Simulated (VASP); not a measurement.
## CuC7: core-level shifts

Aim: how the core levels of CuC7 differ from atom to atom, with and without the screening of the hole.

Program: VASP 6.6.1. Level of theory: PBE, spin-polarised from a ferromagnetic start; plane waves and PAW (Cu, C), in the first sound run; inputs show where later runs differ. Results are calculated unless marked as measured.

**1. The starting structure**

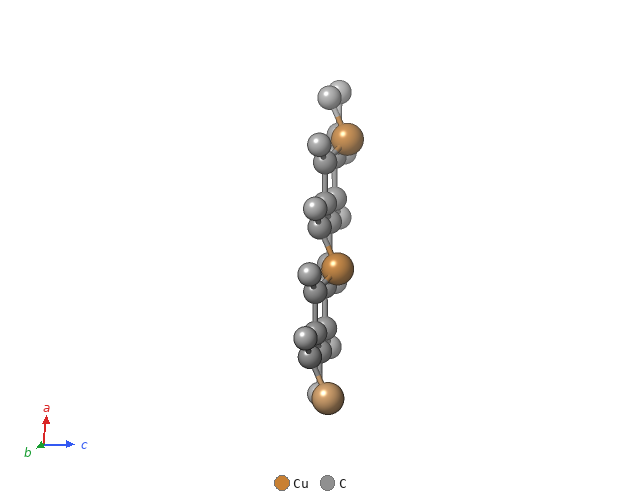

Start, viewed from the side, with the c axis across the page; copper orange, carbon grey. 2×1×1 cells are drawn. Some periodic images of atoms are drawn too.

The cell holds 8 atoms: 1 Cu and 7 C. Cell: a = 4.934 Å, b = 4.934 Å, c = 14.632 Å, α = 90.0°, β = 90.0°, γ = 120.0°. It derives from C. In the sheet, Cu replaces an atom. Regions: centre, 4 atoms (1 Cu and 3 C); next shell, 4 atoms (4 C). Vacuum lies along c.

**2. Relaxation**

The atoms are relaxed first inside the given cell, which is kept (ISIF = 0), since local probes depend on the positions.

The input, INCAR:

```
SYSTEM = CuC7
PREC = Normal
ENCUT = 400
EDIFF = 1E-05
NELM = 100
ISMEAR = 0
SIGMA = 0.1
LREAL = Auto
ALGO = Fast
GGA = PE
NBANDS = 33
ISPIN = 2
MAGMOM = 0.6 0.3 0.3 0 0.3 0.3 0.3 0.3
LASPH = .TRUE.
LMAXMIX = 4
LORBIT = 11
LWAVE = .FALSE.
LCHARG = .FALSE.
KPAR = 2
NCORE = 2
IBRION = 2
NSW = 50
ISIF = 0
EDIFFG = -0.05
```

The input, POSCAR:

```
CuC7
1.0
    4.9340000000      0.0000000000      0.0000000000
   -2.4670000000      4.2729693423      0.0000000000
    0.0000000000      0.0000000000     14.6316949909
Cu C
1 7
Direct
    0.8303939790      0.6622173730      0.5215865280
    0.6656401230      0.8350528940      0.4806674370
    0.3320206300      0.1634003150      0.4802715780
    0.1671947710      0.3343820610      0.4800205280
    0.3330877530      0.6619478830      0.4798324320
    0.6692018830      0.3380380780      0.4797969700
    0.1631611050      0.8317372390      0.4792849590
    0.8252899480      0.1621398230      0.4784134720
```

The input, KPOINTS:

```
Automatic mesh
0
Gamma
4 4 1
0 0 0
```

PAW data sets: Cu and C (PBE family, release 64).

Run with:

```bash
mpirun -np 4 vasp_std
```

Output:

```text
[banner, memory and clock lines left out]
running    4 mpi-ranks, on    1 nodes
 distrk:  each k-point on    2 cores,    2 groups
 distr:  one band on    2 cores,    1 groups

 POSCAR found type information on POSCAR CuC
 POSCAR found :  2 types and       8 ions
|                                                                             |
|               ----> ADVICE to this user running VASP <----                  |
|                                                                             |
|     You have a (more or less) 'small supercell' and for smaller cells       |
|     it is recommended to use the reciprocal-space projection scheme!        |
|     The real-space optimization is not efficient for small cells and it     |
|     is also less accurate ...                                               |
|     Therefore, set LREAL=.FALSE. in the INCAR file.                         |
|                                                                             |

 LDA part: xc-table for (Slater+PW92), standard interpolation
 POSCAR, INCAR and KPOINTS ok, starting setup
 FFT: planning ... GRIDC
 FFT: planning ... GRID_SOFT
 FFT: planning ... GRID
 WAVECAR not read
 entering main loop
       N       E                     dE             d eps       ncg     rms          rms(c)
DAV:   1     0.318979113553E+03    0.31898E+03   -0.13055E+04  1320   0.776E+02
DAV:   2    -0.167713963157E+02   -0.33575E+03   -0.30663E+03  1762   0.232E+02
DAV:   3    -0.664233679427E+02   -0.49652E+02   -0.48798E+02  1712   0.102E+02
DAV:   4    -0.697400577250E+02   -0.33167E+01   -0.32978E+01  1952   0.345E+01
DAV:   5    -0.698375563757E+02   -0.97499E-01   -0.97287E-01  1792   0.409E+00    0.306E+01
RMM:   6    -0.750204911068E+02   -0.51829E+01   -0.17339E+02  1558   0.136E+02    0.236E+01
RMM:   7    -0.557075495719E+02    0.19313E+02   -0.59898E+01  1321   0.744E+01    0.761E+00
RMM:   8    -0.547387261208E+02    0.96882E+00   -0.15988E+01  1393   0.421E+01    0.676E+00
RMM:   9    -0.553664770090E+02   -0.62775E+00   -0.37055E+00  1430   0.141E+01    0.239E+00
RMM:  10    -0.563563051209E+02   -0.98983E+00   -0.13535E+00  1425   0.546E+00    0.208E+00
RMM:  11    -0.566576559257E+02   -0.30135E+00   -0.29670E-01  1423   0.285E+00    0.113E+00
RMM:  12    -0.567310020898E+02   -0.73346E-01   -0.15594E-01  1372   0.283E+00    0.326E-01
RMM:  13    -0.567446853594E+02   -0.13683E-01   -0.54996E-02  1460   0.109E+00    0.222E-01
RMM:  14    -0.567716353921E+02   -0.26950E-01   -0.17189E-02  1518   0.537E-01    0.140E-01
RMM:  15    -0.568142036570E+02   -0.42568E-01   -0.18100E-02  1372   0.555E-01    0.104E-01
RMM:  16    -0.568193134559E+02   -0.51098E-02   -0.63657E-03  1477   0.350E-01    0.605E-02
RMM:  17    -0.568208784939E+02   -0.15650E-02   -0.16573E-03  1443   0.200E-01    0.537E-02
RMM:  18    -0.568213660371E+02   -0.48754E-03   -0.64287E-04  1351   0.179E-01    0.375E-02
RMM:  19    -0.568218546259E+02   -0.48859E-03   -0.36779E-04  1433   0.868E-02    0.152E-02
RMM:  20    -0.568224312870E+02   -0.57666E-03   -0.89698E-05  1145   0.452E-02    0.828E-03
RMM:  21    -0.568229089546E+02   -0.47767E-03   -0.79167E-05  1107   0.355E-02    0.118E-02
RMM:  22    -0.568230377824E+02   -0.12883E-03   -0.25642E-05   994   0.248E-02    0.567E-03
RMM:  23    -0.568231523025E+02   -0.11452E-03   -0.20321E-05   991   0.190E-02    0.370E-03
RMM:  24    -0.568231640490E+02   -0.11747E-04   -0.48752E-06   940   0.146E-02    0.214E-03
RMM:  25    -0.568231709474E+02   -0.68984E-05   -0.25403E-06   908   0.128E-02
   1 F= -.56823171E+02 E0= -.56816726E+02  d E =-.568232E+02  mag=    -0.0003
 curvature:   0.00 expect dE= 0.000E+00 dE for cont linesearch  0.000E+00
 trial: gam= 0.00000 g(F)=  0.315E+02 g(S)=  0.000E+00 ort = 0.000E+00 (trialstep = 0.100E+01)
 search vector abs. value=  0.315E+02
 bond charge predicted
       N       E                     dE             d eps       ncg     rms          rms(c)
DAV:   1    -0.144454776771E+02    0.42378E+02   -0.38105E+03  1474   0.379E+02    0.215E+01
RMM:   2    -0.481608684359E+02   -0.33715E+02   -0.34592E+02  1715   0.106E+02    0.679E+00
RMM:   3    -0.522155839414E+02   -0.40547E+01   -0.45567E+01  1610   0.505E+01    0.647E+00
RMM:   4    -0.527655265819E+02   -0.54994E+00   -0.92200E+00  1694   0.150E+01    0.421E+00
RMM:   5    -0.526907925037E+02    0.74734E-01   -0.20780E+00  1606   0.723E+00    0.106E+00
RMM:   6    -0.527076343264E+02   -0.16842E-01   -0.38419E-01  1643   0.366E+00    0.607E-01
RMM:   7    -0.527183472493E+02   -0.10713E-01   -0.16858E-01  1706   0.168E+00    0.321E-01
RMM:   8    -0.527207678258E+02   -0.24206E-02   -0.26036E-02  1674   0.651E-01    0.205E-01
RMM:   9    -0.527218284659E+02   -0.10606E-02   -0.74989E-03  1676   0.355E-01    0.872E-02
RMM:  10    -0.527221023596E+02   -0.27389E-03   -0.19809E-03  1598   0.182E-01    0.392E-02
RMM:  11    -0.527227735494E+02   -0.67119E-03   -0.70546E-04  1585   0.117E-01    0.396E-02
RMM:  12    -0.527233294502E+02   -0.55590E-03   -0.32464E-04  1475   0.943E-02    0.340E-02
RMM:  13    -0.527236322130E+02   -0.30276E-03   -0.17248E-04  1327   0.751E-02    0.373E-02
RMM:  14    -0.527238152866E+02   -0.18307E-03   -0.10415E-04  1174   0.659E-02    0.382E-02
RMM:  15    -0.527238174954E+02   -0.22088E-05   -0.42344E-05  1091   0.318E-02
   2 F= -.52723817E+02 E0= -.52715266E+02  d E =0.409935E+01  mag=     0.1115
[... from here on, the cycles between the ionic steps are left out ...]
   3 F= -.56239044E+02 E0= -.56232372E+02  d E =0.584127E+00  mag=    -0.0000
   4 F= -.59021148E+02 E0= -.59014765E+02  d E =-.219798E+01  mag=     0.0000
   5 F= -.60487856E+02 E0= -.60481239E+02  d E =-.366469E+01  mag=    -0.0000
   6 F= -.60507310E+02 E0= -.60500711E+02  d E =-.368414E+01  mag=    -0.0001
   7 F= -.60511477E+02 E0= -.60504871E+02  d E =-.368831E+01  mag=    -0.0000
   8 F= -.60702045E+02 E0= -.60695638E+02  d E =-.190568E+00  mag=     0.0000
   9 F= -.60763196E+02 E0= -.60756713E+02  d E =-.251719E+00  mag=    -0.0000
  10 F= -.61039756E+02 E0= -.61033151E+02  d E =-.276560E+00  mag=     0.0000
  11 F= -.61217958E+02 E0= -.61211403E+02  d E =-.454762E+00  mag=    -0.0000
  12 F= -.61219130E+02 E0= -.61212593E+02  d E =-.455934E+00  mag=    -0.0000
  13 F= -.61268683E+02 E0= -.61262078E+02  d E =-.495533E-01  mag=     0.0000
  14 F= -.61268784E+02 E0= -.61262174E+02  d E =-.496543E-01  mag=     0.0000
  15 F= -.61303791E+02 E0= -.61297171E+02  d E =-.350067E-01  mag=     0.0000
  16 F= -.61311604E+02 E0= -.61305001E+02  d E =-.428205E-01  mag=     0.0000
  17 F= -.61326257E+02 E0= -.61319661E+02  d E =-.146525E-01  mag=     0.0000
  18 F= -.61326483E+02 E0= -.61319883E+02  d E =-.148785E-01  mag=     0.0000
  19 F= -.61332108E+02 E0= -.61325499E+02  d E =-.562487E-02  mag=    -0.0000
  20 F= -.61334101E+02 E0= -.61327488E+02  d E =-.761836E-02  mag=    -0.0000
  21 F= -.61334148E+02 E0= -.61327534E+02  d E =-.766530E-02  mag=    -0.0000
  22 F= -.61334638E+02 E0= -.61328020E+02  d E =-.489310E-03  mag=     0.0000
  23 F= -.61334950E+02 E0= -.61328333E+02  d E =-.802146E-03  mag=    -0.0000
 curvature:  -0.26 expect dE=-0.256E-03 dE for cont linesearch -0.145E-06
 trial: gam= 0.24575 g(F)=  0.973E-03 g(S)=  0.000E+00 ort =-0.582E-04 (trialstep = 0.554E+00)
 search vector abs. value=  0.132E-02
 bond charge predicted
       N       E                     dE             d eps       ncg     rms          rms(c)
DAV:   1    -0.613350270065E+02   -0.71499E-04   -0.43576E-02  1352   0.112E+00    0.441E-02
RMM:   2    -0.613350802458E+02   -0.53239E-04   -0.84405E-04  1530   0.215E-01    0.309E-02
RMM:   3    -0.613350822073E+02   -0.19616E-05   -0.18010E-04  1315   0.116E-01    0.257E-02
RMM:   4    -0.613350788115E+02    0.33958E-05   -0.72801E-05  1156   0.601E-02
  24 F= -.61335079E+02 E0= -.61328459E+02  d E =-.128431E-03  mag=    -0.0000
 trial-energy change:   -0.000128  1 .order   -0.000144   -0.000531    0.000244
 step:   0.3795(harm=  0.3795)  dis= 0.00128  next Energy=   -61.335132 (dE=-0.182E-03)
 reached required accuracy - stopping structural energy minimisation
```

Run time: 3.1 min. Hardware: 4 MPI ranks of Intel Xeon 6975P-C (Granite Rapids), shared host; peak memory 0.87 GiB.

The logs omit lines about the potential files and the build; timing stands in the text.

OUTCAR, selected parts (step 2):

```text
ion  position               nearest neighbor table
   1  0.830  0.662  0.522-   6 1.51   7 1.55   2 1.56
   2  0.666  0.835  0.481-   8 1.40   5 1.42   1 1.56
   3  0.332  0.163  0.480-   7 1.42   4 1.43   6 1.44
   4  0.167  0.334  0.480-   5 1.40   3 1.43   8 1.46
   5  0.333  0.662  0.480-   4 1.40   2 1.42   7 1.45
   6  0.669  0.338  0.480-   8 1.42   3 1.44   1 1.51
   7  0.163  0.832  0.479-   3 1.42   5 1.45   1 1.55
   8  0.825  0.162  0.478-   2 1.40   6 1.42   4 1.46

  LATTYP: Found a hexagonal cell.
 ALAT       =     4.9340000000
 C/A-ratio  =     2.9654833788

 Subroutine GETGRP returns: Found  1 space group operations
 (whereof  1 operations were pure point group operations)

The static configuration has the point symmetry C_1 .

 Found     10 irreducible k-points:

   k-points           NKPTS =     10   k-points in BZ     NKDIM =     10   number of bands    NBANDS=     33

   dimension x,y,z NGX =    24 NGY =   24 NGZ =   72
   dimension x,y,z NGXF=    48 NGYF=   48 NGZF=  144

   ENCUT  =  400.0 eV  29.40 Ry    5.42 a.u.   8.05  8.05 23.86*2*pi/ulx,y,z

   NELECT =      39.0000    total number of electrons

 k-points in reciprocal lattice and weights: Automatic mesh
   0.00000000  0.00000000  0.00000000       0.062
   0.25000000  0.00000000  0.00000000       0.125
   0.00000000  0.25000000  0.00000000       0.125
  -0.25000000  0.25000000  0.00000000       0.125
   0.50000000  0.00000000  0.00000000       0.062
   0.00000000  0.50000000  0.00000000       0.062
   0.50000000  0.50000000  0.00000000       0.062
   0.25000000  0.25000000  0.00000000       0.125
  -0.25000000  0.50000000  0.00000000       0.125
   0.50000000  0.25000000  0.00000000       0.125

 average (electrostatic) potential at core
       1 -74.0237       2 -57.3119       3 -57.4682       4 -56.8203       5 -57.4700
       6 -57.3123       7 -57.3135       8 -57.4683

 E-fermi :  -1.7513

 spin component 1
 k-point     1 :       0.0000    0.0000    0.0000
  band No.  band energies     occupation
    ...
     15      -5.2538      1.00000
     16      -5.2209      1.00000
     17      -3.6228      1.00000
     18      -3.6198      1.00000
     19      -2.6270      1.00000
     20      -0.9123      0.00000
     21      -0.5458      0.00000
     22      -0.5252      0.00000
     23       0.5058      0.00000
     24       0.5270      0.00000
    ...

 k-point     2 :       0.2500    0.0000    0.0000
  band No.  band energies     occupation
    ...
     15      -5.2740      1.00000
     16      -5.2385      1.00000
     17      -4.6000      1.00000
     18      -3.9485      1.00000
     19      -2.6259      1.00000
     20      -1.0079      0.00000
     21      -0.3767      0.00000
     22      -0.3691      0.00000
     23       0.6725      0.00000
     24       1.2559      0.00000
    ...

 k-point     3 :       0.0000    0.2500    0.0000
  band No.  band energies     occupation
    ...
     15      -5.2735      1.00000
     16      -5.2396      1.00000
     17      -4.5991      1.00000
     18      -3.9521      1.00000
     19      -2.6252      1.00000
     20      -1.0099      0.00000
     21      -0.3756      0.00000
     22      -0.3697      0.00000
     23       0.6794      0.00000
     24       1.2519      0.00000
    ...

 k-point     4 :      -0.2500    0.2500    0.0000
  band No.  band energies     occupation
    ...
     15      -5.2733      1.00000
     16      -5.2392      1.00000
     17      -4.6022      1.00000
     18      -3.9443      1.00000
     19      -2.6298      1.00000
     20      -1.0091      0.00000
     21      -0.3744      0.00000
     22      -0.3608      0.00000
     23       0.6657      0.00000
     24       1.2609      0.00000
    ...

 k-point     5 :       0.5000    0.0000    0.0000
  band No.  band energies     occupation
    ...
     16      -5.2561      1.00000
     17      -4.8019      1.00000
     18      -4.2256      1.00000
     19      -2.6058      1.00000
     20      -2.2874      1.00000
     21      -0.5154      0.00000
     22       0.3017      0.00000
     23       1.1733      0.00000
     24       2.1127      0.00000
     25       3.2934      0.00000
    ...

 k-point     6 :       0.0000    0.5000    0.0000
  band No.  band energies     occupation
    ...
     16      -5.2578      1.00000
     17      -4.8024      1.00000
     18      -4.2306      1.00000
     19      -2.6042      1.00000
     20      -2.2891      1.00000
     21      -0.5140      0.00000
     22       0.3041      0.00000
     23       1.1780      0.00000
     24       2.1088      0.00000
     25       3.2924      0.00000
    ...

  energy-cutoff  :      400.00
  volume of cell :      308.48
      direct lattice vectors                 reciprocal lattice vectors
     4.934000000  0.000000000  0.000000000     0.202675314  0.117014647  0.000000000
    -2.467000000  4.272969342  0.000000000     0.000000000  0.234029294  0.000000000
     0.000000000  0.000000000 14.631694991     0.000000000  0.000000000  0.068344782

 POSITION                                       TOTAL-FORCE (eV/Angst)
 -----------------------------------------------------------------------------------
      2.46436      2.84001      8.15422        -0.009310      0.016679     -0.024837
      1.15150      3.59973      7.03169         0.009734     -0.035944     -0.004421
      1.21298      0.71522      6.89398         0.001760      0.002138      0.012022
     -0.00554      1.41885      6.84625        -0.015611     -0.019481      0.011982
     -0.00552      2.82535      6.89925         0.010590      0.044195     -0.009000
      2.46134      1.33053      7.02169        -0.002742      0.020586      0.009605
     -1.16239      3.60000      7.02464        -0.013411     -0.031984      0.006044
      3.70948      0.71483      6.89742         0.018989      0.003811     -0.001394
 -----------------------------------------------------------------------------------
    total drift:                                0.000861      0.002276     -0.009127

  FREE ENERGIE OF THE ION-ELECTRON SYSTEM (eV)
  ---------------------------------------------------
  free  energy   TOTEN  =       -61.3350788115 eV

  energy  without entropy=      -61.3218388055  energy(sigma->0) =      -61.32845881

 reached required accuracy - stopping structural energy minimisation

 total charge
# of ion       s       p       d       tot
------------------------------------------
    1        0.537   0.441   9.200  10.178
    2        0.899   1.662   0.000   2.561
    3        0.880   1.798   0.000   2.677
    4        0.867   1.843   0.000   2.710
    5        0.880   1.797   0.000   2.676
    6        0.899   1.663   0.000   2.562
    7        0.899   1.663   0.000   2.562
    8        0.880   1.797   0.000   2.677
--------------------------------------------------
tot          6.739  12.663   9.200  28.603

 magnetization (x)
# of ion       s       p       d       tot
------------------------------------------
    1        0.000   0.000  -0.000  -0.000
    2       -0.000  -0.000   0.000  -0.000
    3       -0.000   0.000   0.000   0.000
    4       -0.000   0.000   0.000   0.000
    5       -0.000   0.000   0.000   0.000
    6        0.000   0.000   0.000   0.000
    7       -0.000  -0.000   0.000  -0.000
    8       -0.000   0.000   0.000   0.000
--------------------------------------------------
tot         -0.000   0.000  -0.000  -0.000

[... 1 further part left out ...]
```

CONTCAR:

```
CuC7
   1.00000000000000
     4.9340000000000002    0.0000000000000000    0.0000000000000000
    -2.4670000000000001    4.2729693422999997    0.0000000000000000
     0.0000000000000000    0.0000000000000000   14.6316949908999998
  Cu              C
     1     7
Direct
     0.8317882685825729    0.6646453869355258    0.5572982531441710
     0.6546023772822284    0.8424431125251653    0.4805790685313783
     0.3295314408164811    0.1673812620898981    0.4711672438382387
     0.1649037598079585    0.3320532594753138    0.4679052048377763
     0.3294890891534053    0.6612145920474873    0.4715279571964323
     0.6545442571477829    0.3113818397183774    0.4798961594264312
     0.1856655638817108    0.8425046909632379    0.4800971462902111
     0.8354654353278622    0.1672915222449841    0.4714028707353617
```

(Continued in part 2 of 3.)

[Lines on the potential files, build, host, timing and source positions are cut from VASP's logs without a mark.]

[Logs are printed without paths, hosts, clocks, repeated set-up lines and the standing remarks that a program may print on its own settings, such as how far it seeks lower states.]

[Hosts, paths, dates, database ids (printed as entryN), source tags and the programs' standing remarks are cut or masked in the printed files.]
